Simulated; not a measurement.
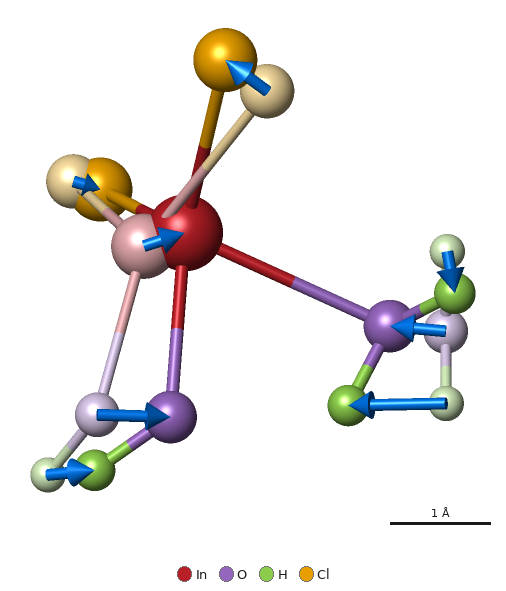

A relaxation of InH₃O₂Cl₂. The starting structure is drawn faded, the final one solid; blue arrows show the displacements, at their true length. The two geometries are superimposed by the best rigid fit.

A ball-and-stick model, seen at a tilt.

The run was meant to prepare an end point of a later path (reaction) calculation, from a guessed geometry; whether the relaxed structure still is that end point isn't judged here.

These are results of an electronic-structure code, RKS CAM-B3LYP-D4/def2-SVP, not measurements.

Input file:
```yaml
crystal:
  periodic: [false, false, false]
  atoms:
    - { symbol: In, position_ang: [0.113377, 0.567238, -0.482781] }
    - { symbol: O, position_ang: [0.014517, 0.001328, 2.632916] }
    - { symbol: H, position_ang: [-0.936806, -0.083551, 2.783536] }
    - { symbol: Cl, position_ang: [1.963749, -0.442926, -1.45] }
    - { symbol: O, position_ang: [-1.749614, -0.060222, -0.659617] }
    - { symbol: H, position_ang: [-1.833734, -0.902777, -1.126245] }
    - { symbol: Cl, position_ang: [0.403896, 2.662766, 0.674058] }
    - { symbol: H, position_ang: [0.158914, 0.976345, 2.599733] }
basis:
  gaussian: { orbitals: def2-SVP }
hamiltonian:
  xc: cam_b3lyp
  dispersion: d4
relax:
  f_tol: 0.03
  max_steps: 50
```

Launched with:
```bash
dft run input.yaml --threads 4 --pin off --max-ram 5120MiB --backend cpu --events-out ev --progress --plain --runs-dir out
```

Q: Atoms of which element are displaced furthest, and by how much?

A: Hydrogen: up to 1.03 Å, against 0.75 Å for oxygen.

Q: What did the optimiser do to the structure, and how much energy did it gain?

A: After 13 accepted moves (14 points after the start) the energy has fallen by 0.691 eV. Largest force component: 1 eV/Å at the start, 0.021 eV/Å at the end. The line search rejected the trial step at point 12 of the run, counted from 0. The atom that moves furthest after the best rigid fit is H3 (1.03 Å). Largest moves by element: H 1.03 Å, O 0.75 Å, Cl 0.55 Å, In 0.44 Å. Near-neighbour distances that change, for instance: In1–H3 3.492 → 2.420 Å, In1–O2 3.168 → 2.278 Å, In1–Cl7 2.411 → 2.335 Å, In1–O5 1.974 → 2.017 Å. New bonds form, among them: In1–O2 (3.17 → 2.28 Å). Bond angles that change, for instance: Cl4–In1–O5 125.3° → 119.7°, In1–O5–H6 113.7° → 118.7°, H3–O2–H8 103.7° → 107.6°. Among other motions, groups turn about In1–O5 by about 45°.

Limits of the set-up: the start holds two separate molecules, 2.6 Å apart at their closest, whose relative position is a soft coordinate.

The CAM-B3LYP-D4/def2-SVP relaxation behind this (8 atoms in its input) took 16 s (wall time) on 4 threads of AMD EPYC 9R45 (Zen 5), with a peak memory of 0.33 GiB. The host was shared with other jobs. The program was a development build.
